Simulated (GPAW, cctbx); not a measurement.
# Ni₃Ge: does the functional change the density? PBE, LDA and r²SCAN

Ni₃Ge (space group Pm3̄m, No. 221), a = 3.586 Å. The same cell was run with PBE, LDA and r²SCAN in GPAW, and the bars show how far three structure factors of the conventional cell lie from those by PBE. The cell and the atoms were relaxed with PBE first. The run is spin-polarised and started ferromagnetic. Core electrons are frozen as in free atoms, for r²SCAN as in those by PBE.

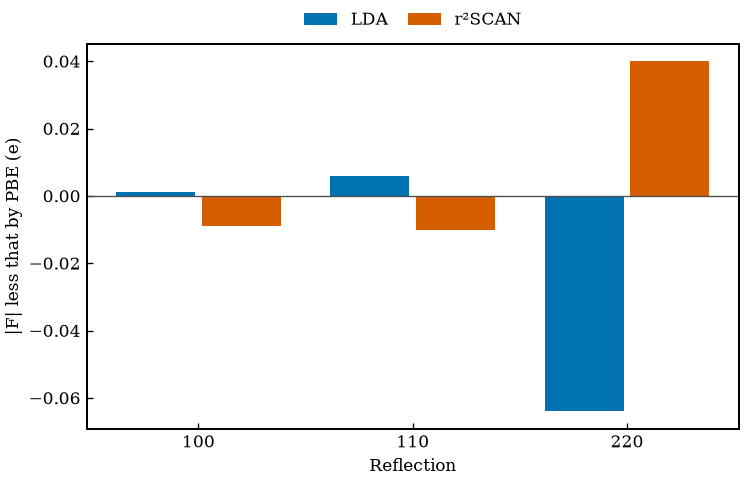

```
functional  F(100) (e)  F(110) (e)  F(220) (e)
       PBE       3.354       3.335      66.287
       LDA       3.355       3.341      66.223
    r²SCAN       3.345       3.325      66.327
```

The largest difference is −0.064 e, by LDA on 220. For comparison, bonding itself changes |F| of 220 by 0.093 e with PBE, so the functional matters on that scale. Whether Ni₃Ge takes this structure at room conditions isn't tested here.

Values given without a source come from calculations.

Wall times of the underlying runs (Ni3Ge), on shared hosts:

| program | run | level | atoms | k-mesh | cutoff | hardware | runs | wall time |
| --- | --- | --- | --- | --- | --- | --- | --- | --- |
| GPAW | SCF and density | PBE, spin-polarised | 4 | 7×7×7 | 450 eV | 4 MPI ranks of Arm Neoverse N1 | 1 | 29 s |
| cctbx | structure factors | – | – | – | – | 1 thread of Arm Neoverse N1 | 3 | 0.43 to 0.5 s each |
| GPAW | SCF and density | LDA, spin-polarised | 4 | 7×7×7 | 450 eV | 4 MPI ranks of Arm Neoverse N1 | 1 | 24 s |
| GPAW | SCF and density | r2SCAN, spin-polarised | 4 | 7×7×7 | 450 eV | 4 MPI ranks of Arm Neoverse N1 | 1 | 83 s |

Each time is that of one step. Some steps read the files of earlier runs, which need not all be listed here.
